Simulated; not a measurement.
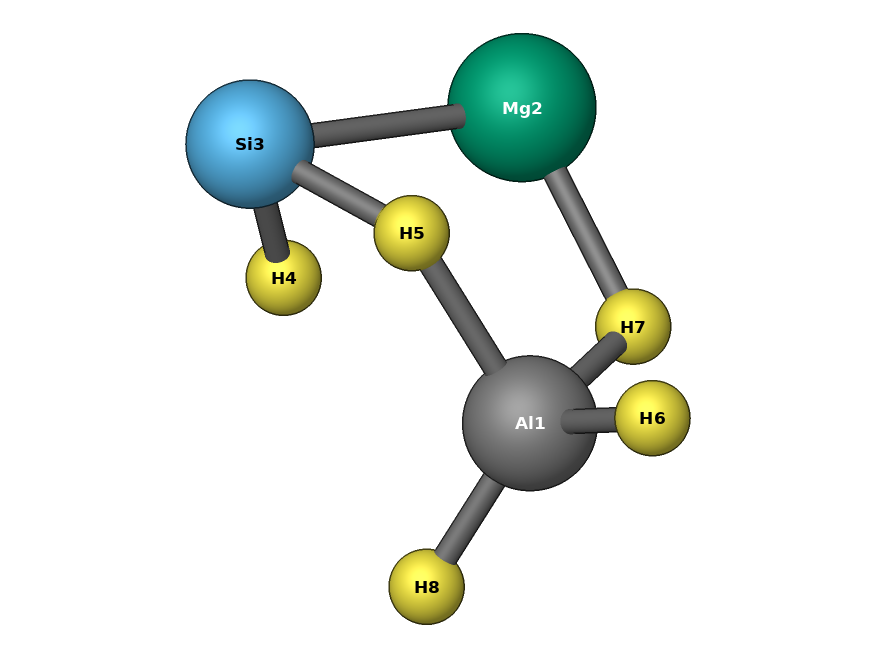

The questions are on Mulliken charges. The geometry was computed by an optimisation with PBE0-D4/def2-TZVP. No frequency run is at hand to confirm it as a minimum. Level of theory: RKS PBE0-D4/def2-TZVP.

Give the Mulliken charges atom by atom.

| atom | value (e) |
| --- | --- |
| Al1 | 0.29 |
| Mg2 | 0.39 |
| Si3 | −0.34 |
| H4 | 0.03 |
| H5 | 0.04 |
| H6 | −0.12 |
| H7 | −0.19 |
| H8 | −0.11 |

Mulliken values depend strongly on the basis set and can even reverse the polarity of a bond.

Time and hardware: the PBE0-D4/def2-TZVP run behind this (8 atoms in its input) needed 2.2 min of wall time on 2 threads of Arm Neoverse V1. The host was shared with other jobs. The program was a development build.
